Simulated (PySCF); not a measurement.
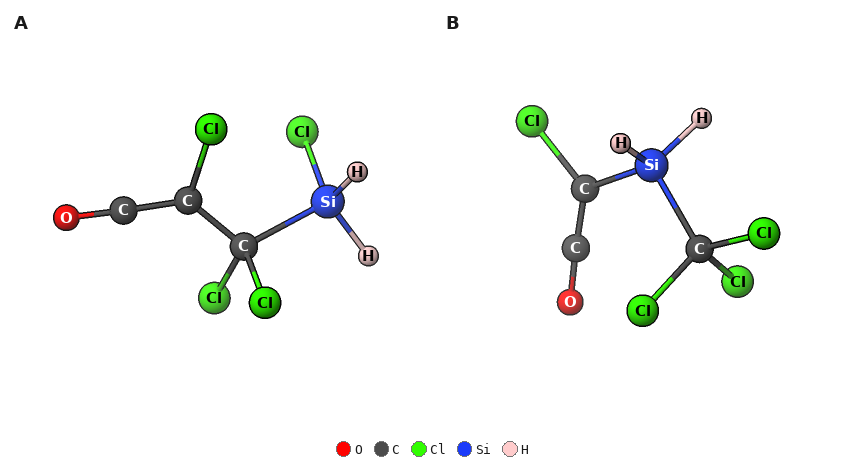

2 stationary structures of one formula. Geometries: GFN2-xTB. Electronic energies: PBE0/pcSseg-1 (PySCF 2.14.0), without zero-point energy. No frequency run is at hand to confirm each as a minimum. Each is one conformer, not always the lowest.

Question: How are they related?

Answer: They are constitutional isomers of C3H2Cl4OSi: A `O=C=C(Cl)C(Cl)(Cl)[SiH2]Cl`, B `O=C=C(Cl)[SiH2]C(Cl)(Cl)Cl`.

Question: Which is lowest in energy, and by how much?

Answer: A is lowest; B lies 1.166 eV above it.

The geometry is semi-empirical. Around Si such bond lengths and angles can be off by a tenth of an ångström or more and by several degrees, and values that hang on the shape move with them.

Time and hardware: of two timed runs behind this (PBE0/pcSseg-1 NMR shielding; inputs of 11 atoms), the shorter took 40 s of wall time and the longer 47 s, on one thread of Arm Neoverse V2. The hosts were shared with other jobs.
